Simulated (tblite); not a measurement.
## Run report: Si₃PH₉, geometry relaxation (part 1 of 2)

System: Si₃PH₉ ((SiH3)3P), SMILES [SiH3]P([SiH3])[SiH3].
Method: GFN2-xTB geometry optimisation, gas phase (tblite 0.8.0).

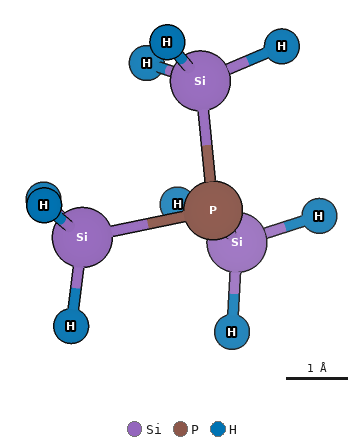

*The structure as given in the input (ball-and-stick view, seen at a tilt).*

**Input file**
```
{"job": {"kind": "relax", "xc": "GFN2-xTB", "basis": "xTB"}, "charge": 0, "multiplicity": 1}
Si    -0.617400     1.651200    -0.554900
P      0.277600    -0.270700    -1.069500
Si     1.830000    -0.217300     0.503400
Si    -1.139900    -1.488900     0.067900
H      0.289600     2.737900    -0.968600
H     -0.890600     1.772200     0.897700
H     -1.904700     1.790900    -1.294000
H      2.849800     0.795600     0.127900
H      2.467800    -1.549800     0.592500
H      1.244700     0.142400     1.824200
H     -0.628300    -2.886600     0.147800
H     -2.444500    -1.502200    -0.630900
H     -1.338400    -0.974100     1.460300
```

The first line tells a small driver script what to run in tblite; the rest is the geometry in Å.

Machine: 1 CPU thread, shared host.

Launched with:
```bash
OMP_NUM_THREADS=1 python <driver script> task.json out
```

**The program's output**
```
step      E/eV     max force
  0    -334.81382    1.265
  1    -334.87218    0.626
  2    -334.89602    0.304
  3    -334.89866    0.287
  4    -334.90626    0.130
  5    -334.90904    0.157
  6    -334.91265    0.163
  7    -334.91587    0.206
  8    -334.91946    0.162
  9    -334.92205    0.108
 10    -334.92470    0.113
 11    -334.92841    0.204
 12    -334.93459    0.326
 13    -334.94274    0.371
 14    -334.94915    0.277
 15    -334.95182    0.138
 16    -334.95272    0.060
 17    -334.95344    0.074
 18    -334.95440    0.077
 19    -334.95529    0.069
 20    -334.95592    0.063
 21    -334.95627    0.046
 22    -334.95644    0.025
 23    -334.95651    0.014
 24    -334.95654    0.014
 25    -334.95657    0.014
 26    -334.95661    0.020
 27    -334.95667    0.024
 28    -334.95673    0.017
 29    -334.95675    0.009
```

**Trajectory as extended XYZ (Å, eV, eV/Å), 30 frames, from step=0 to step=29**
```
13
Properties=species:S:1:pos:R:3:forces:R:3 step=0 energy=-334.81382
Si   -0.6174    1.6512   -0.5549   -0.6910   1.0590  -0.0490
P     0.2776   -0.2707   -1.0695    0.4310  -0.2300  -0.3440
Si    1.8300   -0.2173    0.5034    0.6880   0.0370   0.3770
Si   -1.1399   -1.4889    0.0679   -0.7100  -0.8530   0.5440
H     0.2896    2.7379   -0.9686   -0.0970  -0.2070   0.0790
H    -0.8906    1.7722    0.8977    0.0430   0.0140  -0.2690
H    -1.9047    1.7909   -1.2940    0.4010  -0.0910   0.2390
H     2.8498    0.7956    0.1279   -0.3080  -0.2520   0.0880
H     2.4678   -1.5498    0.5925   -0.1830   0.2750  -0.0280
H     1.2447    0.1424    1.8242    0.1950  -0.0950  -0.3010
H    -0.6283   -2.8866    0.1478   -0.1020   0.4650  -0.0260
H    -2.4445   -1.5022   -0.6309    0.2910   0.0650   0.1350
H    -1.3384   -0.9741    1.4603    0.0400  -0.1870  -0.4460
13
Properties=species:S:1:pos:R:3:forces:R:3 step=1 energy=-334.87218
Si   -0.6273    1.6663   -0.5556   -0.3400   0.5190  -0.0630
P     0.2837   -0.2740   -1.0744    0.1450  -0.0790   0.0200
Si    1.8399   -0.2168    0.5088    0.3860   0.0180   0.1930
Si   -1.1500   -1.5011    0.0756   -0.3490  -0.4520   0.2560
H     0.2882    2.7349   -0.9675   -0.0310  -0.0810   0.0410
H    -0.8900    1.7724    0.8938    0.0150   0.0370  -0.1820
H    -1.8990    1.7897   -1.2906    0.1800  -0.0440   0.1190
H     2.8454    0.7920    0.1292   -0.1720  -0.1370   0.0580
H     2.4652   -1.5459    0.5921   -0.1040   0.1540  -0.0060
H     1.2475    0.1410    1.8199    0.1690  -0.0720  -0.2130
H    -0.6298   -2.8800    0.1474   -0.0510   0.2420   0.0000
H    -2.4404   -1.5013   -0.6290    0.1420   0.0440   0.0750
H    -1.3378   -0.9768    1.4539    0.0080  -0.1490  -0.2980
13
Properties=species:S:1:pos:R:3:forces:R:3 step=2 energy=-334.89602
Si   -0.6376    1.6820   -0.5574    0.0180   0.0460  -0.0270
P     0.2882   -0.2765   -1.0741   -0.0740   0.0380   0.2920
Si    1.8515   -0.2162    0.5146    0.0590  -0.0130   0.0060
Si   -1.1606   -1.5148    0.0834   -0.0350  -0.0520  -0.0230
H     0.2873    2.7324   -0.9662    0.0390   0.0440  -0.0010
H    -0.8895    1.7735    0.8884   -0.0140   0.0620  -0.0820
H    -1.8935    1.7883   -1.2869   -0.0820   0.0010  -0.0300
H     2.8402    0.7879    0.1309    0.0000   0.0150   0.0100
H     2.4620   -1.5412    0.5919   -0.0090  -0.0020   0.0140
H     1.2525    0.1389    1.8135    0.1260  -0.0370  -0.0820
H    -0.6313   -2.8727    0.1474    0.0250  -0.0350   0.0220
H    -2.4361   -1.5000   -0.6267   -0.0230   0.0240  -0.0010
H    -1.3376   -0.9812    1.4450   -0.0300  -0.0920  -0.0990
13
Properties=species:S:1:pos:R:3:forces:R:3 step=3 energy=-334.89866
Si   -0.6384    1.6845   -0.5580    0.0310   0.0100  -0.0330
P     0.2877   -0.2762   -1.0697   -0.0820   0.0450   0.2710
Si    1.8537   -0.2164    0.5153    0.0330  -0.0160  -0.0160
Si   -1.1623   -1.5171    0.0839   -0.0070  -0.0250  -0.0480
H     0.2878    2.7328   -0.9661    0.0460   0.0560  -0.0070
H    -0.8897    1.7746    0.8866   -0.0200   0.0670  -0.0570
H    -1.8942    1.7882   -1.2870   -0.0890   0.0040  -0.0370
H     2.8396    0.7877    0.1312    0.0230   0.0350   0.0000
H     2.4616   -1.5407    0.5921    0.0070  -0.0280   0.0140
H     1.2550    0.1381    1.8116    0.1100  -0.0260  -0.0400
H    -0.6311   -2.8724    0.1477    0.0320  -0.0650   0.0220
H    -2.4359   -1.4995   -0.6265   -0.0440   0.0210  -0.0140
H    -1.3380   -0.9831    1.4425   -0.0390  -0.0780  -0.0540
13
Properties=species:S:1:pos:R:3:forces:R:3 step=4 energy=-334.90626
Si   -0.6402    1.6926   -0.5612    0.0020  -0.0250  -0.0560
P     0.2830   -0.2737   -1.0470   -0.0620   0.0460   0.0800
Si    1.8615   -0.2174    0.5169    0.0070  -0.0170  -0.0550
Si   -1.1679   -1.5252    0.0837    0.0310  -0.0090  -0.0800
H     0.2911    2.7362   -0.9661    0.0510   0.0640  -0.0260
H    -0.8910    1.7804    0.8792   -0.0400   0.0870   0.0250
H    -1.8993    1.7879   -1.2886   -0.0530   0.0080  -0.0340
H     2.8390    0.7886    0.1321    0.0800   0.0780  -0.0320
H     2.4605   -1.5407    0.5932    0.0520  -0.1030   0.0080
H     1.2664    0.1349    1.8049    0.0520   0.0150   0.1180
H    -0.6291   -2.8744    0.1495    0.0410  -0.1170   0.0100
H    -2.4374   -1.4972   -0.6265   -0.0930   0.0070  -0.0550
H    -1.3409   -0.9915    1.4336   -0.0680  -0.0330   0.0970
13
Properties=species:S:1:pos:R:3:forces:R:3 step=5 energy=-334.90904
Si   -0.6408    1.6955   -0.5634   -0.0270   0.0100  -0.0440
P     0.2799   -0.2718   -1.0358   -0.0290   0.0340  -0.0350
Si    1.8649   -0.2182    0.5166    0.0270  -0.0110  -0.0310
Si   -1.1697   -1.5287    0.0821    0.0060  -0.0330  -0.0430
H     0.2933    2.7387   -0.9665    0.0350   0.0460  -0.0280
H    -0.8923    1.7844    0.8764   -0.0430   0.0930   0.0350
H    -1.9025    1.7880   -1.2899   -0.0200   0.0070  -0.0250
H     2.8402    0.7903    0.1319    0.0790   0.0700  -0.0380
H     2.4610   -1.5425    0.5938    0.0570  -0.1050   0.0000
H     1.2722    0.1337    1.8041    0.0420   0.0230   0.1490
H    -0.6276   -2.8772    0.1504    0.0320  -0.1020   0.0000
H    -2.4397   -1.4961   -0.6274   -0.0840   0.0000  -0.0580
H    -1.3433   -0.9957    1.4315   -0.0740  -0.0310   0.1170
13
Properties=species:S:1:pos:R:3:forces:R:3 step=6 energy=-334.91265
Si   -0.6422    1.7001   -0.5673   -0.0510   0.0690  -0.0030
P     0.2752   -0.2686   -1.0217    0.0210   0.0090  -0.1610
Si    1.8703   -0.2193    0.5158    0.0520   0.0020   0.0300
Si   -1.1723   -1.5343    0.0796   -0.0430  -0.0590   0.0330
H     0.2970    2.7429   -0.9677    0.0020   0.0090  -0.0270
H    -0.8949    1.7919    0.8732   -0.0430   0.0970   0.0220
H    -1.9072    1.7881   -1.2922    0.0170   0.0080  -0.0170
H     2.8433    0.7939    0.1309    0.0570   0.0360  -0.0380
H     2.4628   -1.5469    0.5946    0.0490  -0.0720  -0.0130
H     1.2810    0.1326    1.8059    0.0500   0.0200   0.1410
H    -0.6249   -2.8831    0.1517    0.0100  -0.0590  -0.0160
H    -2.4443   -1.4946   -0.6299   -0.0450  -0.0130  -0.0480
H    -1.3482   -1.0022    1.4307   -0.0750  -0.0450   0.0970
13
Properties=species:S:1:pos:R:3:forces:R:3 step=7 energy=-334.91587
Si   -0.6445    1.7057   -0.5707   -0.0430   0.0870   0.0390
P     0.2714   -0.2655   -1.0120    0.0500  -0.0120  -0.1990
Si    1.8763   -0.2203    0.5159    0.0480   0.0100   0.0730
Si   -1.1756   -1.5407    0.0780   -0.0650  -0.0500   0.0800
H     0.3004    2.7469   -0.9692   -0.0280  -0.0200  -0.0260
H    -0.8982    1.8006    0.8707   -0.0420   0.0990   0.0030
H    -1.9111    1.7885   -1.2946    0.0340   0.0130  -0.0180
H     2.8471    0.7978    0.1292    0.0280  -0.0060  -0.0300
H     2.4653   -1.5522    0.5950    0.0330  -0.0230  -0.0250
H     1.2902    0.1319    1.8102    0.0680   0.0090   0.1030
H    -0.6223   -2.8895    0.1525   -0.0140  -0.0160  -0.0290
H    -2.4493   -1.4936   -0.6330    0.0010  -0.0270  -0.0290
H    -1.3541   -1.0091    1.4318   -0.0710  -0.0640   0.0590
13
Properties=species:S:1:pos:R:3:forces:R:3 step=8 energy=-334.91946
Si   -0.6480    1.7138   -0.5740   -0.0090   0.0550   0.0700
P     0.2678   -0.2621   -1.0046    0.0580  -0.0300  -0.1480
Si    1.8842   -0.2213    0.5173    0.0130   0.0150   0.0850
Si   -1.1806   -1.5490    0.0776   -0.0510  -0.0050   0.0900
H     0.3037    2.7513   -0.9717   -0.0560  -0.0390  -0.0260
H    -0.9030    1.8131    0.8678   -0.0400   0.0980  -0.0130
H    -1.9151    1.7892   -1.2979    0.0410   0.0220  -0.0230
H     2.8524    0.8023    0.1266   -0.0060  -0.0570  -0.0160
H     2.4691   -1.5590    0.5949    0.0120   0.0440  -0.0350
H     1.3026    0.1314    1.8176    0.0920  -0.0060   0.0450
H    -0.6195   -2.8975    0.1528   -0.0430   0.0320  -0.0410
H    -2.4553   -1.4930   -0.6373    0.0520  -0.0440  -0.0030
H    -1.3626   -1.0187    1.4345   -0.0650  -0.0850   0.0130
13
Properties=species:S:1:pos:R:3:forces:R:3 step=9 energy=-334.92205
Si   -0.6506    1.7200   -0.5750    0.0210  -0.0070   0.0650
P     0.2665   -0.2603   -1.0030    0.0400  -0.0310  -0.0440
Si    1.8896   -0.2217    0.5197   -0.0280   0.0130   0.0560
Si   -1.1847   -1.5546    0.0788   -0.0090   0.0420   0.0560
H     0.3050    2.7536   -0.9740   -0.0630  -0.0370  -0.0270
H    -0.9072    1.8238    0.8660   -0.0380   0.0940  -0.0130
H    -1.9169    1.7902   -1.3006    0.0410   0.0290  -0.0240
H     2.8561    0.8045    0.1243   -0.0250  -0.0870  -0.0030
H     2.4721   -1.5632    0.5941    0.0000   0.0860  -0.0370
H     1.3126    0.1310    1.8244    0.1020  -0.0150   0.0080
H    -0.6185   -2.9026    0.1521   -0.0600   0.0580  -0.0440
H    -2.4585   -1.4935   -0.6405    0.0780  -0.0540   0.0150
H    -1.3700   -1.0267    1.4374   -0.0600  -0.0900  -0.0070
13
Properties=species:S:1:pos:R:3:forces:R:3 step=10 energy=-334.92470
Si   -0.6525    1.7250   -0.5746    0.0400  -0.0760   0.0350
P     0.2663   -0.2594   -1.0035    0.0110  -0.0210   0.0770
Si    1.8936   -0.2218    0.5228   -0.0640   0.0080   0.0030
Si   -1.1883   -1.5584    0.0809    0.0430   0.0790   0.0000
H     0.3046    2.7549   -0.9767   -0.0570  -0.0240  -0.0290
H    -0.9118    1.8354    0.8646   -0.0370   0.0870  -0.0010
H    -1.9173    1.7917   -1.3035    0.0430   0.0320  -0.0210
H     2.8591    0.8046    0.1221   -0.0340  -0.0990   0.0060
H     2.4750   -1.5652    0.5926   -0.0070   0.1070  -0.0350
H     1.3234    0.1306    1.8312    0.1000  -0.0180  -0.0090
H    -0.6188   -2.9060    0.1505   -0.0680   0.0690  -0.0430
H    -2.4599   -1.4953   -0.6432    0.0840  -0.0590   0.0230
H    -1.3779   -1.0356    1.4406   -0.0540  -0.0840  -0.0080
13
Properties=species:S:1:pos:R:3:forces:R:3 step=11 energy=-334.92841
Si   -0.6544    1.7302   -0.5733    0.0450  -0.1410  -0.0080
P     0.2663   -0.2586   -1.0026   -0.0250  -0.0040   0.2020
Si    1.8976   -0.2217    0.5269   -0.0950   0.0010  -0.0610
Si   -1.1922   -1.5619    0.0838    0.0980   0.1060  -0.0640
H     0.3030    2.7560   -0.9811   -0.0420  -0.0070  -0.0320
H    -0.9189    1.8530    0.8627   -0.0340   0.0740   0.0160
H    -1.9168    1.7944   -1.3079    0.0490   0.0320  -0.0120
H     2.8625    0.8027    0.1192   -0.0340  -0.0980   0.0120
H     2.4789   -1.5656    0.5897   -0.0080   0.1080  -0.0300
H     1.3402    0.1296    1.8405    0.0830  -0.0160  -0.0110
H    -0.6208   -2.9091    0.1473   -0.0680   0.0700  -0.0400
H    -2.4599   -1.4990   -0.6464    0.0760  -0.0570   0.0240
H    -1.3898   -1.0494    1.4448   -0.0470  -0.0660   0.0050
13
Properties=species:S:1:pos:R:3:forces:R:3 step=12 energy=-334.93459
Si   -0.6571    1.7374   -0.5717    0.0340  -0.1880  -0.0550
P     0.2655   -0.2570   -0.9953   -0.0650   0.0230   0.3190
Si    1.9035   -0.2216    0.5332   -0.1160  -0.0050  -0.1250
Si   -1.1976   -1.5669    0.0876    0.1470   0.1190  -0.1220
H     0.2996    2.7582   -0.9894   -0.0200   0.0070  -0.0330
H    -0.9322    1.8858    0.8591   -0.0250   0.0480   0.0280
H    -1.9153    1.7998   -1.3159    0.0620   0.0240   0.0010
H     2.8678    0.7976    0.1144   -0.0250  -0.0790   0.0100
H     2.4854   -1.5646    0.5842   -0.0040   0.0840  -0.0250
H     1.3722    0.1274    1.8563    0.0490  -0.0090  -0.0030
H    -0.6254   -2.9136    0.1410   -0.0570   0.0590  -0.0360
H    -2.4588   -1.5065   -0.6516    0.0540  -0.0490   0.0140
H    -1.4121   -1.0755    1.4517   -0.0340  -0.0350   0.0260
13
Properties=species:S:1:pos:R:3:forces:R:3 step=13 energy=-334.94274
Si   -0.6609    1.7462   -0.5705    0.0070  -0.1710  -0.0660
P     0.2624   -0.2538   -0.9758   -0.0930   0.0520   0.3550
Si    1.9115   -0.2218    0.5406   -0.1110  -0.0040  -0.1360
Si   -1.2039   -1.5735    0.0913    0.1510   0.1050  -0.1230
H     0.2947    2.7620   -1.0023   -0.0020   0.0040  -0.0300
H    -0.9524    1.9359    0.8531   -0.0070   0.0090   0.0140
H    -1.9128    1.8080   -1.3280    0.0750   0.0050   0.0150
H     2.8754    0.7891    0.1074   -0.0070  -0.0410  -0.0040
H     2.4950   -1.5620    0.5758    0.0040   0.0340  -0.0220
H     1.4218    0.1236    1.8786    0.0040   0.0010   0.0050
H    -0.6327   -2.9197    0.1314   -0.0310   0.0370  -0.0350
H    -2.4566   -1.5178   -0.6592    0.0240  -0.0330  -0.0090
H    -1.4458   -1.1158    1.4612   -0.0130   0.0020   0.0360
13
Properties=species:S:1:pos:R:3:forces:R:3 step=14 energy=-334.94915
Si   -0.6646    1.7533   -0.5707   -0.0180  -0.0800  -0.0270
P     0.2572   -0.2493   -0.9483   -0.0860   0.0680   0.2540
Si    1.9184   -0.2220    0.5456   -0.0680   0.0040  -0.0690
Si   -1.2085   -1.5793    0.0929    0.0850   0.0620  -0.0490
H     0.2909    2.7659   -1.0144    0.0010  -0.0220  -0.0240
H    -0.9709    1.9822    0.8462    0.0110  -0.0260  -0.0160
H    -1.9103    1.8154   -1.3389    0.0740  -0.0170   0.0150
H     2.8821    0.7810    0.1011    0.0100  -0.0030  -0.0260
H     2.5035   -1.5593    0.5680    0.0100  -0.0170  -0.0270
H     1.4686    0.1196    1.8976   -0.0310   0.0080   0.0100
H    -0.6392   -2.9250    0.1224    0.0000   0.0130  -0.0390
H    -2.4546   -1.5282   -0.6664    0.0060  -0.0150  -0.0320
H    -1.4770   -1.1538    1.4685    0.0060   0.0250   0.0290
13
Properties=species:S:1:pos:R:3:forces:R:3 step=15 energy=-334.95182
Si   -0.6666    1.7561   -0.5717   -0.0190   0.0020   0.0090
P     0.2526   -0.2458   -0.9285   -0.0560   0.0630   0.1090
Si    1.9212   -0.2222    0.5468   -0.0120   0.0050   0.0010
Si   -1.2098   -1.5818    0.0927    0.0080   0.0150   0.0160
H     0.2900    2.7675   -1.0196   -0.0040  -0.0430  -0.0200
H    -0.9781    2.0007    0.8417    0.0130  -0.0330  -0.0150
H    -1.9089    1.8178   -1.3432    0.0570  -0.0270   0.0010
H     2.8847    0.7780    0.0983    0.0140   0.0120  -0.0400
H     2.5068   -1.5586    0.5646    0.0100  -0.0350  -0.0330
H     1.4883    0.1176    1.9039   -0.0430   0.0130   0.0240
H    -0.6414   -2.9272    0.1185    0.0150   0.0020  -0.0440
H    -2.4539   -1.5321   -0.6698    0.0080  -0.0070  -0.0410
H    -1.4895   -1.1696    1.4702    0.0090   0.0320   0.0330
```

The GFN2-xTB geometry optimisation behind this (13 atoms in its input) took 0.15 s of wall time on one thread of Arm Neoverse V2, with a peak memory of 0.18 GiB. The machine was shared with other jobs.
